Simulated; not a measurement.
# Electron bands of blue phosphorene 4 layers

Blue phosphorene 4 layers, a = 3.248 Å in the plane. The plot shows bands computed with PBE (a plane-wave cutoff of 420 eV and 18 × 18 × 1 k-points). Zero is the top of the valence band.

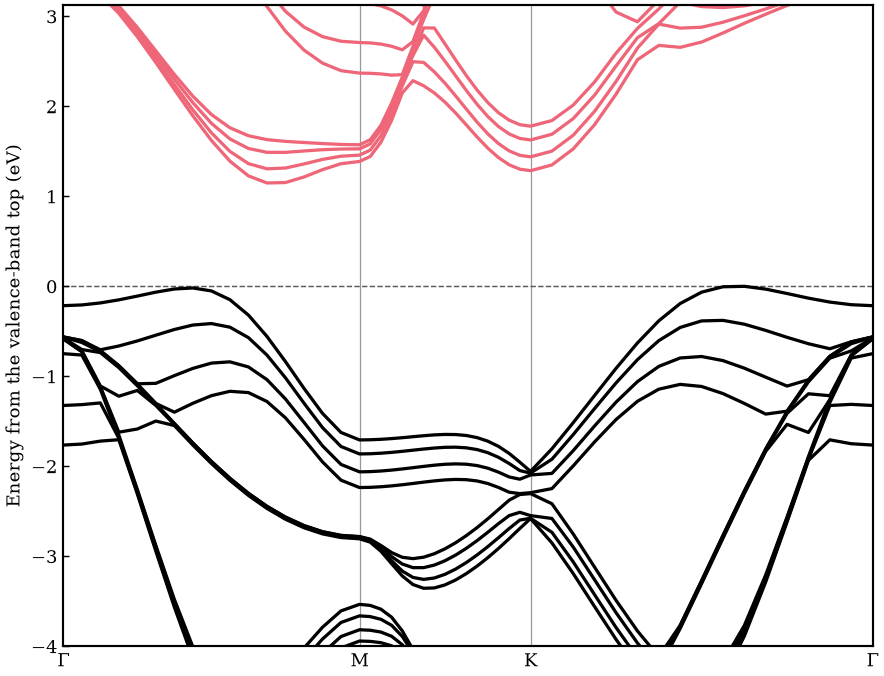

On the lines shown, the highest filled state is between Γ and K (about 37 % of the way from Γ), the lowest empty one between M and Γ (about 31 % of the way from M). The gap between them is 1.15 eV and indirect; the smallest vertical gap is 1.54 eV, between M and Γ (about 44 % of the way from M). Gaps from PBE tend to fall short of measured ones, often by a third or more.

The run (SCF, bands and DOS, PBE-D3(BJ), P, 8 atoms, k-mesh 18×18×1, cutoff 420 eV) took 57 s on 2 threads of Arm Neoverse N1, shared host.
